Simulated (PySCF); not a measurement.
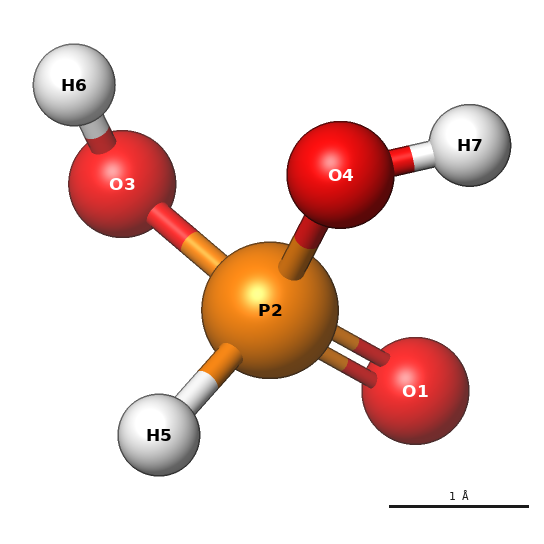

Orthographic view with a scale bar. Computed geometry: PBE0-D3(BJ)/def2-SVP optimisation. No frequency run is at hand to confirm it as a minimum.

Give an XYZ file in the frame of the picture: x to the right, y up, z towards the viewer, origin at the mean of the atomic positions.

```xyz
7
H3O3P
O    1.09  -1.04  -1.01
P    0.04  -0.46  -0.16
O   -1.03   0.45  -0.95
O    0.55   0.52   1.03
H   -0.76  -1.36   0.57
H   -1.38   1.17  -0.40
H    1.49   0.73   0.91
```

The PBE0-D3(BJ)/def2-SVP geometry optimisation behind this (7 atoms in its input) took 15 s on one thread (processor not recorded).
